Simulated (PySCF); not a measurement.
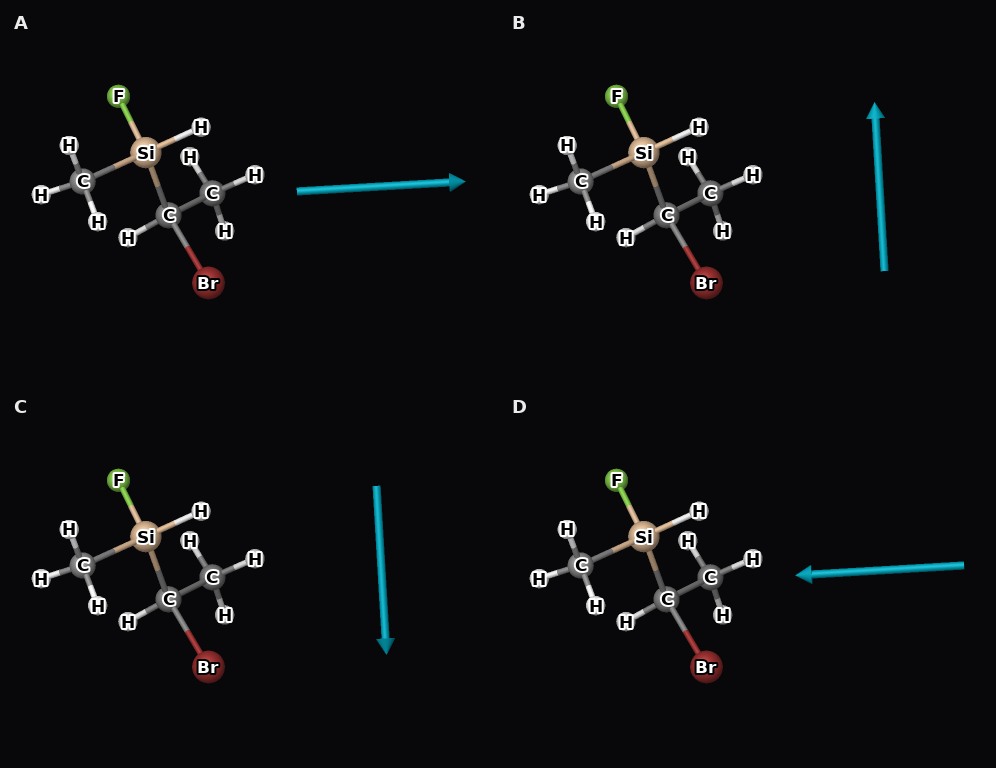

The same molecule four times, each with an arrow. The geometry was computed by an optimisation with GFN2-xTB. No frequency run is at hand to confirm it as a minimum. Level of theory: CAM-B3LYP/def2-SVPD, gas phase (PySCF 2.14.0).

Which arrow points along the dipole moment, from the negative to the positive end?

Answer. D. The dipole moment is 0.62 D.

The geometry is semi-empirical. Around Br, Si such bond lengths and angles can be off by a tenth of an ångström or more and by several degrees, and values that hang on the shape move with them.

Time and hardware: the TDDFT CAM-B3LYP/def2-SVPD run behind this (14 atoms in its input) took 88 s on one thread of Arm Neoverse N1, with a peak memory of 0.95 GiB. The host was shared with other jobs, which can slow a run.
